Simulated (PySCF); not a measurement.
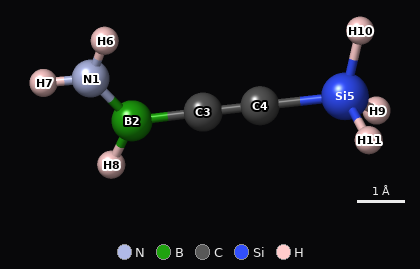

Figure 1. The input geometry (ball-and-stick view, seen at a tilt; atoms are numbered from 1 in the order of the input).

## Run report: C₂H₆BNSi, NMR shielding calculation

System: C₂H₆BNSi, SMILES NBC#C[SiH3].
Method: GIAO WP04/pcSseg-2 NMR shielding, non-relativistic, gas phase (PySCF 2.14.0).

The geometry comes from this level: PBE0-D3(BJ)/def2-SVP. Figures and captions count atoms from 1; the log counts them from 0 in places.

Input file
```
{"job": {"kind": "nmr", "xc": "WP04", "basis": "pcSseg-2", "pop": false}, "charge": 0, "multiplicity": 1}
N     -2.592881     0.573856     0.881816
B     -1.895432    -0.100214    -0.113616
C     -0.361452    -0.151051    -0.096856
C      0.863240    -0.200157    -0.096214
Si     2.691666    -0.278435    -0.092577
H     -2.137797     1.055362     1.646987
H     -3.602405     0.626737     0.898761
H     -2.516054    -0.647162    -0.995528
H      3.213656    -0.093133    -1.477754
H      3.246640     0.794784     0.784918
H      3.129907    -1.606263     0.429240
```

The first line tells a small driver script what to run in PySCF; the rest is the geometry in Å.

Machine: 1 CPU thread, shared host.

Command:
```bash
OMP_NUM_THREADS=1 python <driver script> task.json out
```

Output
```
coarse grid: 9664 points
cycle   1  E = -456.1020706515  dE =  2.280e-01  |g| = 7.048e-01  |ddm| = 2.614e+00
cycle   2  E = -455.9948476849  dE =  1.072e-01  |g| = 9.520e-01  |ddm| = 1.448e+00
cycle   3  E = -456.2051507858  dE = -2.103e-01  |g| = 2.012e-01  |ddm| = 7.684e-01
cycle   4  E = -456.2121838936  dE = -7.033e-03  |g| = 1.163e-01  |ddm| = 2.200e-01
cycle   5  E = -456.2151931537  dE = -3.009e-03  |g| = 4.001e-02  |ddm| = 1.019e-01
cycle   6  E = -456.2156017211  dE = -4.086e-04  |g| = 9.064e-03  |ddm| = 3.489e-02
cycle   7  E = -456.2156227937  dE = -2.107e-05  |g| = 1.766e-03  |ddm| = 8.344e-03
cycle   8  E = -456.2156236372  dE = -8.435e-07  |g| = 2.664e-04  |ddm| = 1.835e-03
final grid: 88776 points
cycle   9  E = -456.2324777136  dE = -7.721e-05  |g| = 6.773e-03  |ddm| = 5.294e-02
cycle  10  E = -456.2324659751  dE =  1.174e-05  |g| = 1.005e-02  |ddm| = 1.185e-02
cycle  11  E = -456.2324869533  dE = -2.098e-05  |g| = 1.429e-03  |ddm| = 5.776e-03
cycle  12  E = -456.2324873149  dE = -3.617e-07  |g| = 8.483e-04  |ddm| = 1.872e-03
cycle  13  E = -456.2324874570  dE = -1.421e-07  |g| = 4.107e-04  |ddm| = 8.116e-04
cycle  14  E = -456.2324875011  dE = -4.415e-08  |g| = 6.545e-05  |ddm| = 3.255e-04
cycle  15  E = -456.2324875022  dE = -1.027e-09  |g| = 1.322e-05  |ddm| = 6.137e-05
cycle  16  E = -456.2324875022  dE = -4.093e-11  |g| = 1.767e-06  |ddm| = 1.451e-05
```

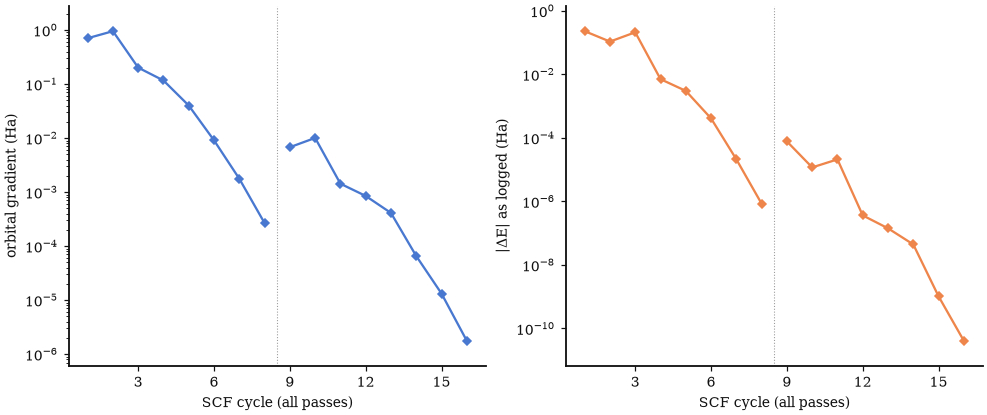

Figure 2. Convergence of the self-consistent field: orbital gradient and size of the energy change against the SCF cycle. The dotted line marks the change from a coarse to the final integration grid. The first 8 cycles use a coarse grid, the final grid takes over at cycle 9, and the field converges after 16 cycles in all.

```
converged SCF energy = -456.2324875022

GIAO shielding tensors (ppm)
atom      isotropic    diamagn.    paramagn.     s11        s22        s33       span
  0 N      139.649     316.790    -177.141     31.617    181.718    205.612    173.995
  1 B       65.012     193.362    -128.349     29.406     53.856    111.775     82.369
  2 C       50.658     268.245    -217.587    -62.063    -52.270    266.306    328.369
  3 C       65.415     268.339    -202.925    -24.106     -8.024    228.373    252.479
  4 Si     420.276     879.811    -459.535    412.718    415.860    432.251     19.533
  5 H       27.571      32.214      -4.643     23.393     26.150     33.169      9.776
  6 H       27.607      27.970      -0.363     23.521     25.339     33.961     10.439
  7 H       27.638      29.234      -1.596     26.112     28.239     28.562      2.450
  8 H       27.925      29.403      -1.478     25.037     26.400     32.338      7.301
  9 H       27.969      29.768      -1.799     24.994     26.547     32.366      7.372
 10 H       27.926      29.353      -1.427     25.124     26.395     32.259      7.135
```

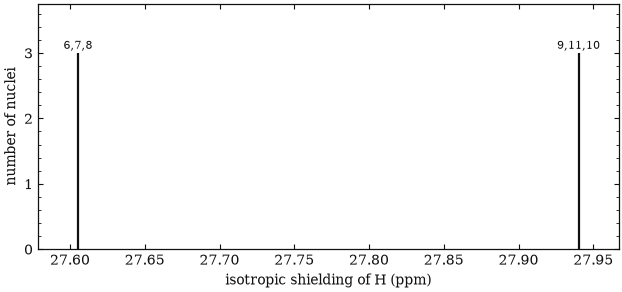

Figure 3. Isotropic shieldings of the hydrogen nuclei in this fixed geometry, labelled by atom number; shielding grows to the right, so chemical shift grows to the left. The least shielded is H6 (27.6 ppm), the most shielded H10 (28.0 ppm).

Summary

```json
{"quantity": "outcome", "value": "converged"}
{"quantity": "total energy", "value": "−456.232488 hartree"}
{"quantity": "HOMO", "value": "−8.80 eV"}
{"quantity": "LUMO", "value": "−3.07 eV"}
{"quantity": "dipole moment", "value": "1.97 D"}
{"quantity": "isotropic shielding, N", "value": "139.6 ppm"}
{"quantity": "isotropic shielding, B", "value": "65.0 ppm"}
{"quantity": "isotropic shielding, C", "value": "50.7 to 65.4 ppm"}
{"quantity": "isotropic shielding, Si", "value": "420.3 ppm"}
{"quantity": "isotropic shielding, H", "value": "27.6 to 28.0 ppm"}
{"quantity": "wall time", "value": "26 s"}
{"quantity": "peak memory", "value": "1 GiB"}
```

Hardware used: one thread of Arm Neoverse V2. The machine was shared with other jobs.
